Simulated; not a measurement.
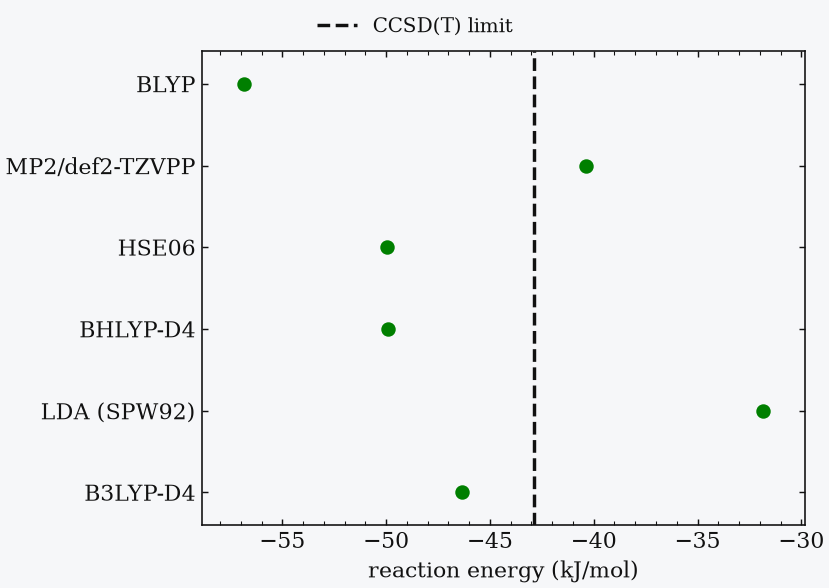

Electronic reaction energy of C₃H₇FS (FCCCS) + H₂ ([H][H]) → C₂H₆S (CCS) + CH₃F (CF) (SMILES in brackets) at several levels (functionals in def2-TZVPP unless a basis is named), isolated molecules at PBE0-D4 triple-zeta geometries, minima by their frequencies, no zero-point or thermal terms. The line is frozen-core CCSD(T) at the basis limit (MP2 extrapolated from triple and quadruple zeta, plus CCSD(T) less MP2 in a smaller set). No dispersion term is added to BLYP and HSE06. The distance of MP2/def2-TZVPP to the limit includes basis error.

Q: What range do the values span, the line included?

A: From −56.9 kJ/mol (BLYP) to −31.8 kJ/mol (LDA (SPW92)).

Q: What do zero-point energy and temperature add?

A: Zero-point change 19.2 kJ/mol; at 298.15 K and 1 bar the CCSD(T) limit plus thermal terms gives an enthalpy of reaction of −26.7 and a free energy of −39.4 kJ/mol (harmonic PBE0-D4 modes, ideal gas).

Note: one conformer of each flexible molecule.
